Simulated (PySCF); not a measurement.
# CH2N2: NMR shifts, electronic excitations and K edges in gas and solvents, part 2 of 2

PySCF 2.14.0. Atoms count from 0.

**10. Core excitations: BHandHLYP/aug-pcX-1+pcseg-1**

What the job is given:

```
{"job": {"kind": "xas", "xc": "BHandHLYP", "basis": {"default": "aug-pcX-1", "H": "pcseg-1"}}, "charge": 0, "multiplicity": 1}
N      1.682947    -0.168874    -0.918679
C      0.693148    -0.069368    -0.318339
N     -0.413823     0.042623     0.419370
H     -0.904234     0.927930     0.351556
H     -1.025052    -0.766855     0.426191
```

Level: core-valence-separated TDA BHandHLYP/aug-pcX-1 H:pcseg-1, K edges, non-relativistic, gas phase.

The log of the run:

```text
coarse grid: 4456 points
cycle   1  E = -148.5882127415  dE =  4.277e-01  |g| = 5.160e-01  |ddm| = 2.253e+00
cycle   2  E = -148.4839284008  dE =  1.043e-01  |g| = 9.039e-01  |ddm| = 9.672e-01
cycle   3  E = -148.6596001822  dE = -1.757e-01  |g| = 4.535e-02  |ddm| = 6.200e-01
cycle   4  E = -148.6599816122  dE = -3.814e-04  |g| = 2.744e-02  |ddm| = 6.594e-02
cycle   5  E = -148.6601354658  dE = -1.539e-04  |g| = 6.449e-03  |ddm| = 2.450e-02
cycle   6  E = -148.6601464863  dE = -1.102e-05  |g| = 1.921e-03  |ddm| = 7.977e-03
cycle   7  E = -148.6601478293  dE = -1.343e-06  |g| = 6.280e-04  |ddm| = 2.601e-03
final grid: 43936 points
cycle   8  E = -148.6815245031  dE = -2.683e-05  |g| = 2.259e-03  |ddm| = 1.149e-02
cycle   9  E = -148.6815243816  dE =  1.215e-07  |g| = 2.356e-03  |ddm| = 2.825e-03
cycle  10  E = -148.6815254043  dE = -1.023e-06  |g| = 5.522e-04  |ddm| = 1.569e-03
cycle  11  E = -148.6815254568  dE = -5.256e-08  |g| = 2.696e-04  |ddm| = 4.819e-04
cycle  12  E = -148.6815254713  dE = -1.446e-08  |g| = 3.520e-05  |ddm| = 1.865e-04
cycle  13  E = -148.6815254717  dE = -3.957e-10  |g| = 1.158e-05  |ddm| = 3.272e-05
converged SCF energy = -148.6815254717

C K edge
   eV          f      from atoms
  284.810   0.06494   C1
  285.604   0.07781   C1
  286.687   0.00270   C1
  288.901   0.00030   C1
  289.070   0.00026   C1
  289.352   0.00102   C1
  290.315   0.00831   C1
  290.464   0.00458   C1

N K edge
   eV          f      from atoms
  396.918   0.06637   N0
  398.530   0.05859   N0
  399.974   0.00293   N0
  400.424   0.00546   N2
  401.301   0.02972   N2
  401.657   0.00170   N0
  401.817   0.00135   N0
  402.158   0.00101   N0
  402.643   0.03110   N2
  402.803   0.01020   N2
  402.993   0.00532   N0
  403.136   0.02658   N2
```

Run time: 4.7 s. Hardware: 1 thread of Intel Xeon at 2.50GHz, shared host; peak memory 0.39 GiB.

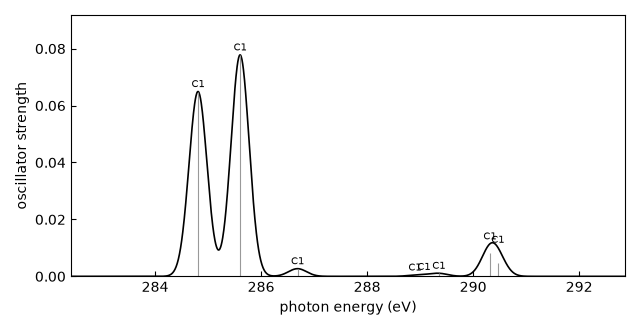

The C K edge. Lines are broadened to a width of 0.40 eV (Gaussian).

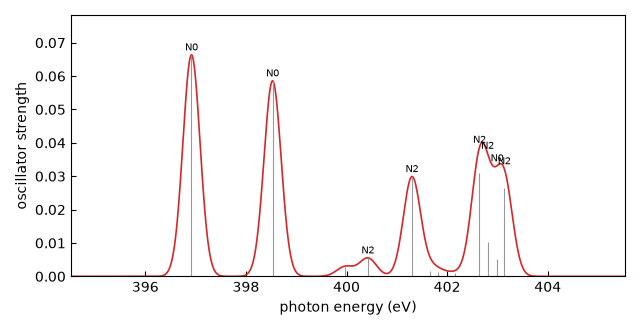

The N K edge. Lines are broadened to a width of 0.40 eV (Gaussian).

**11. Run by run: NMR shifts**

Shifts (ppm), means over like atoms, with basis size and wall time:

```
                             run     C1    H3     N0    N2  functions   time
     PBE0/pcSseg-1 in chloroform  123.0  3.06  235.1  32.2         61  6.7 s
PBE0/pcSseg-1 in dichloromethane  124.1  3.21  232.1  32.8         61  4.7 s
     WP04/pcSseg-1 in chloroform  118.7  3.30  225.5  30.9         61  4.5 s
  wB97X-D/pcSseg-1 in chloroform  124.2  3.05  233.8  29.6         61  4.4 s
```

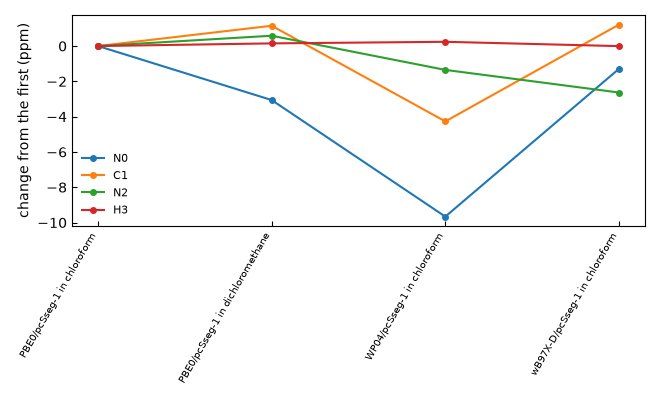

How the tabulated atoms move from run to run.

**12. Comparing the runs: electronic excitations**

Excitations and ground-state properties, with basis size and wall time:

```
                               run  lowest singlet (eV)  brightest (eV)      f  gap (eV)  α (Å³)  μ (D)  functions   time
                   B3LYP/def2-SVPD                 6.29            7.97  0.009      7.41    3.85   4.65         76  4.8 s
     B3LYP/def2-SVPD in chloroform                 6.45            8.93  0.053      7.87    4.62   5.66         76  4.4 s
B3LYP/def2-SVPD in dichloromethane                 6.45            8.98  0.055      7.94    4.79   5.86         76  4.3 s
```

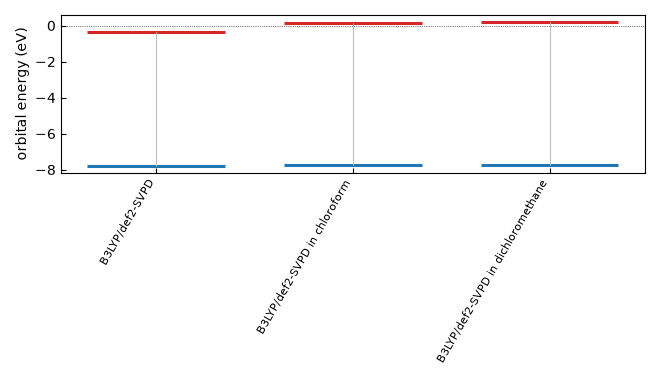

HOMO (blue) and LUMO (red) run by run.

The continuum's effect on the ground state:

```
        solvent     ε  polarisation energy (Eh)  μ (D)
     chloroform  4.71                   -0.0150   5.66
dichloromethane  8.93                   -0.0185   5.86
```

**13. Outcome**

What follows sums up all 2 parts.

```
                                                                          quantity                                                  value
                                                                       point group                                                     Cs
                                              rotational constants (main isotopes)                                309.74, 10.19, 9.93 GHz
                                ¹³C shifts against TMS (PBE0/pcSseg-1, chloroform)                                              123.0 ppm
¹H shifts against TMS (PBE0/pcSseg-1, chloroform, means over atoms taken as alike)                                               3.06 ppm
                                ¹⁵N shifts against NH3 (PBE0/pcSseg-1, chloroform)                                        235.1, 32.2 ppm
                                                  lowest singlet (B3LYP/def2-SVPD)                            6.29 eV (197 nm), f = 0.002
                                          brightest single state of those computed                            state 4, 7.97 eV, f = 0.009
                                                                          C K edge  first line 284.81 eV, strongest 285.60 eV (f = 0.078)
                                                                          N K edge  first line 396.92 eV, strongest 396.92 eV (f = 0.066)
                                     range of the shift of N0 (PBE0/pcSseg-1 runs)                                     232.1 to 235.1 ppm
                                                       range of the lowest singlet                                        6.29 to 6.45 eV
```

In words: The start of the PBE0/def2-SVP relaxation was shaken at random by about 0.01 Å, so part of the energy gained, and of the first lengths quoted, undoes that. Over 5 steps the energy fell by 0.039 eV; of the close pairs, N2–H3 changed most, 0.987 to 1.014 Å. At PBE0/pcSseg-1: The largest span, 441 ppm, is at N0, where the paramagnetic term is -306 ppm. At B3LYP/def2-SVPD, states above −ε(HOMO) (7.79 eV) lie where TDDFT describes them poorly and they hang on the basis; the brightest is among them. The dipole moment, 4.65 D, compares with 4.32 D measured. At the C edge the strongest single line lifts a 1s electron of C1 into several orbitals, led by LUMO+7 (weight 0.65), 0.8 eV above the first line. At the N edge the strongest single line lifts a 1s electron of N0 into LUMO+4 (weight 0.80), and it is the first line. Absolute edge energies from this method are off by several eV; spacings are better. Each shift counts from a reference computed in the same medium, and that reference moves with the solvent too, so shifts and shieldings show the solvent's effect differently. The lowest singlet runs from 6.29 eV (B3LYP/def2-SVPD) to 6.45 eV (B3LYP/def2-SVPD in chloroform), while the orbital gap spans 7.41 to 7.94 eV. The lowest state need not be the same one in every run.
